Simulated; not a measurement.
# FH₄InOSSi: reading failed and doubtful runs

3 inputs were typed for FH₄InOSSi. Each is run as it stands; the log then has to tell whether the result can be used.

Program: an electronic-structure code, Gaussian basis. Level of theory: the settings change from run to run. These are calculated values, not measurements.

## (1) The geometry

The geometry comes from an earlier relaxation with PBE0-D4 in a triple-zeta def2 set; it is a stationary point, not always the lowest conformer. In takes a core potential in def2 sets; no spin-orbit term is included.

9 atoms, charge 0, spin multiplicity 1.

Atoms are counted from 1 here; the program's logs count them from 0.

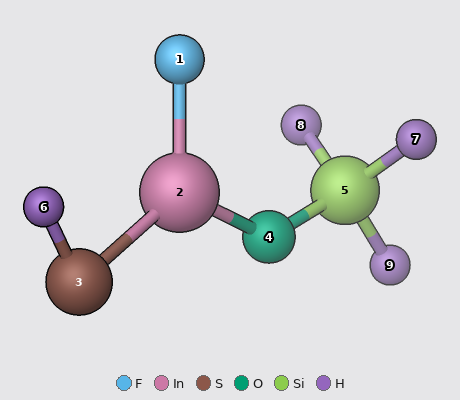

The geometry (fluorine blue, indium pink, sulfur brown, oxygen teal, silicon green, hydrogen purple); atoms are numbered from 1 in the order of the file.

## (2) Try 1

File in.yaml:

```yaml
crystal:
  periodic: [false, false, false]
  atoms:
    - {symbol: F, position_ang: [-1.082399, 2.054087, -0.451238]}
    - {symbol: In, position_ang: [-0.279209, 0.913053, 0.901758]}
    - {symbol: S, position_ang: [-0.201246, 1.600724, 3.137867]}
    - {symbol: O, position_ang: [0.401885, -0.766254, 0.171155]}
    - {symbol: Si, position_ang: [0.473267, -1.466671, -1.306645]}
    - {symbol: H, position_ang: [-0.818794, 2.759059, 2.843215]}
    - {symbol: H, position_ang: [1.280328, -0.648653, -2.253846]}
    - {symbol: H, position_ang: [-0.886274, -1.645615, -1.887397]}
    - {symbol: H, position_ang: [1.112431, -2.799750, -1.154860]}
basis:
  gaussian: {orbitals: def2-SVPD, point_charges: [{charge: 1.00, position_ang: [4.246, 0.880, -0.254]}]}
magnetization: {spin_polarized: true, initial_magnetization: 1}
hamiltonian: {xc: {name: CAM-B3LYP}}
accuracy: high
output: {forces: true}
```

Run with:

```bash
$ dft run in.yaml --threads 4 --pin off --events-out ev --progress --plain --max-ram 10444MiB
```

Log:

```text
Error: a molecule whose nuclei and cores have a total charge of 72 cannot have a net charge of 0 together with 1 unpaired electrons
```

Wall time 0.05 s (4 threads of Arm Neoverse N1, shared host).

What is wrong: The program refused the input. The number of unpaired electrons doesn't fit the electron count. To mend it, make charge and initial_magnetization agree: an even electron count takes an even number of unpaired electrons, and remove the point charge.

## (3) Try 2

File in.yaml:

```yaml
crystal:
  periodic: [false, false, false]
  atoms:
    - {symbol: F, position_ang: [-1.082399, 2.054087, -0.451238]}
    - {symbol: In, position_ang: [-0.279209, 0.913053, 0.901758]}
    - {symbol: S, position_ang: [-0.201246, 1.600724, 3.137867]}
    - {symbol: O, position_ang: [0.401885, -0.766254, 0.171155]}
    - {symbol: Si, position_ang: [0.473267, -1.466671, -1.306645]}
    - {symbol: H, position_ang: [-0.818794, 2.759059, 2.843215]}
    - {symbol: H, position_ang: [1.280328, -0.648653, -2.253846]}
    - {symbol: H, position_ang: [-0.886274, -1.645615, -1.887397]}
    - {symbol: H, position_ang: [1.112431, -2.799750, -1.154860]}
basis:
  gaussian: {orbitals: def2-SVP}
magnetization: {spin_polarized: true, initial_magnetization: 2}
hamiltonian: {xc: {name: M06-2X}}
```

The command is unchanged.

Log:

```text
Error: YAML parse error: error: line 16 column 19: hamiltonian.xc: no functional is named "M06-2X"; the names, which are not case-sensitive, are SVWN5, SPW92, PBE, PBE0, PBEsol, revPBE, revPBE0, RPBE, rPW86-PBE, HSE06, wPBEh, LC-wPBE, HISS, HF, BLYP, B3LYP, B3LYP5, BHLYP, CAM-B3LYP, r2SCAN, r2SCANh, r2SCAN0, r2SCAN50, B97, wB97, wB97X, wB97X-V, B97M-V, wB97M-V, B2PLYP, B2GP-PLYP, PBE0-DH, PBE-QIDH
  --> <input>:16:19
   |
14 |   gaussian: {orbitals: def2-SVP}
15 | magnetization: {spin_polarized: true, initial_magnetization: 2}
16 | hamiltonian: {xc: {name: M06-2X}}
   |                   ^ hamiltonian.xc: no functional is named "M06-2X"; the names, which are not case-sensitive, are SVWN5, SPW92, PBE, PBE0, PBEsol, revPBE, revPBE0, RPBE, rPW86-PBE, HSE06, wPBEh, LC-wPBE, HISS, HF, BLYP, B3LYP, B3LYP5, BHLYP, CAM-B3LYP, r2SCAN, r2SCANh, r2SCAN0, r2SCAN50, B97, wB97, wB97X, wB97X-V, B97M-V, wB97M-V, B2PLYP, B2GP-PLYP, PBE0-DH, PBE-QIDH
```

Run time: 0.05 s. Hardware: 4 threads of Arm Neoverse N1, shared host.

What is wrong: Refused before any calculation. The method's name isn't one that the program takes here. It also asks for charge 0 and multiplicity 3, another species or state than the molecule above. Cure: name a functional that the program knows, and set charge and spin to those of the species named.

## (4) Try 3

File in.yaml:

```yaml
crystal:
  periodic: [false, false, false]
  atoms:
    - {symbol: F, position_ang: [-1.082399, 2.054087, -0.451238]}
    - {symbol: In, position_ang: [-0.279209, 0.913053, 0.901758]}
    - {symbol: S, position_ang: [-0.201246, 1.600724, 3.137867]}
    - {symbol: O, position_ang: [0.401885, -0.766254, 0.171155]}
    - {symbol: Si, position_ang: [0.473267, -1.466671, -1.306645]}
    - {symbol: H, position_ang: [-0.818794, 2.759059, 2.843215]}
    - {symbol: H, position_ang: [1.280328, -0.648653, -2.253846]}
    - {symbol: H, position_ang: [-0.886274, -1.645615, -1.887397]}
    - {symbol: H, position_ang: [1.112431, -2.799750, -1.154860]}
basis:
  gaussian: {orbitals: ANO-RCC-VTZP}
hamiltonian: {xc: {name: B3LYP-D3}, dispersion: d3bj}
```

Same command.

Log:

```text
Error: YAML parse error: error: line 15 column 19: hamiltonian.xc: no functional is named "B3LYP-D3"; the names, which are not case-sensitive, are SVWN5, SPW92, PBE, PBE0, PBEsol, revPBE, revPBE0, RPBE, rPW86-PBE, HSE06, wPBEh, LC-wPBE, HISS, HF, BLYP, B3LYP, B3LYP5, BHLYP, CAM-B3LYP, r2SCAN, r2SCANh, r2SCAN0, r2SCAN50, B97, wB97, wB97X, wB97X-V, B97M-V, wB97M-V, B2PLYP, B2GP-PLYP, PBE0-DH, PBE-QIDH
  --> <input>:15:19
   |
13 | basis:
14 |   gaussian: {orbitals: ANO-RCC-VTZP}
15 | hamiltonian: {xc: {name: B3LYP-D3}, dispersion: d3bj}
   |                   ^ hamiltonian.xc: no functional is named "B3LYP-D3"; the names, which are not case-sensitive, are SVWN5, SPW92, PBE, PBE0, PBEsol, revPBE, revPBE0, RPBE, rPW86-PBE, HSE06, wPBEh, LC-wPBE, HISS, HF, BLYP, B3LYP, B3LYP5, BHLYP, CAM-B3LYP, r2SCAN, r2SCANh, r2SCAN0, r2SCAN50, B97, wB97, wB97X, wB97X-V, B97M-V, wB97M-V, B2PLYP, B2GP-PLYP, PBE0-DH, PBE-QIDH
```

Run time: 0.05 s. Hardware: 4 threads of Arm Neoverse N1, shared host.

Diagnosis: Refused before any calculation. The method's name isn't one that the program takes here. Cure: name a functional that the program knows.

## (5) Summary

| try | level | ended | cause | time |
| --- | --- | --- | --- | --- |
| 1 | CAM-B3LYP/def2-SVPD | refused | the number of unpaired electrons doesn't fit the electron count | 0.05 s |
| 2 | M06-2X/def2-SVP | refused | the method's name isn't one that the program takes here | 0.05 s |
| 3 | B3LYP-D3/ANO-RCC-VTZP | refused | the method's name isn't one that the program takes here | 0.05 s |

In words: 3 refused. A refusal costs next to no computing time.
